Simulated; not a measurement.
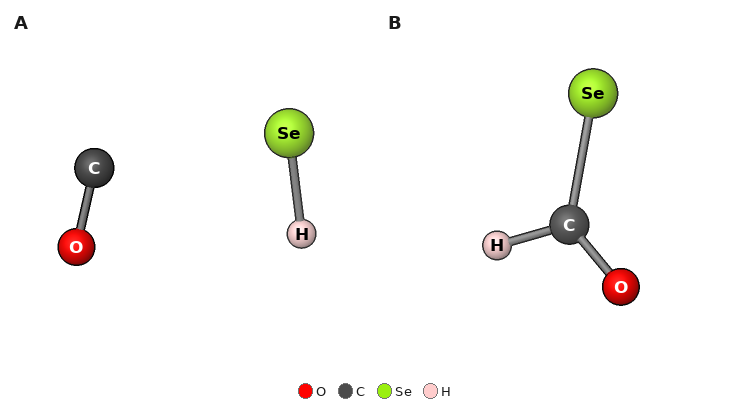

2 stationary structures of one formula. The species has charge −1 and is a spin singlet. Geometries: PBE0-D4/def2-TZVPD. Electronic energies: PBE0-D4/def2-TZVPPD, without zero-point energy. No frequency run is at hand to confirm each as a minimum.

**Rank them by energy, lowest first.**

B is lowest (Cs); A lies 75.9 kJ/mol above it (Cs).

Give E(B) − E(A) in kJ/mol at these levels too: PBE0-D4/def2-TZVPD; RHF-CCSD(T) (frozen core)/def2-TZVPPD; B3LYP-D4/def2-TZVPPD; PBE0-D4/def2-TZVPPD; PBE-D4/def2-TZVPPD; r2SCAN-D4/def2-TZVPPD; ωB97M-V/def2-TZVPPD.

```json
{"level": "PBE0-D4/def2-TZVPD", "E(B) − E(A) (kJ/mol)": "−76.0"}
{"level": "RHF-CCSD(T) (frozen core)/def2-TZVPPD", "E(B) − E(A) (kJ/mol)": "−45.8"}
{"level": "B3LYP-D4/def2-TZVPPD", "E(B) − E(A) (kJ/mol)": "−58.2"}
{"level": "PBE0-D4/def2-TZVPPD", "E(B) − E(A) (kJ/mol)": "−75.9"}
{"level": "PBE-D4/def2-TZVPPD", "E(B) − E(A) (kJ/mol)": "−81.8"}
{"level": "r2SCAN-D4/def2-TZVPPD", "E(B) − E(A) (kJ/mol)": "−74.7"}
{"level": "ωB97M-V/def2-TZVPPD", "E(B) − E(A) (kJ/mol)": "−45.1"}
```

Time and hardware: 14 timed runs behind this (inputs of 4 atoms) took 1.4 to 39 s of wall time each (median 3.1 s), on 2 threads of Arm Neoverse V2. For example: PBE-D4/def2-TZVPPD (2 runs), 1.4 to 1.6 s each; PBE0-D4/def2-TZVPD, 39 s. Each time covers all that its run computed. The hosts were shared with other jobs. The program was a development build.
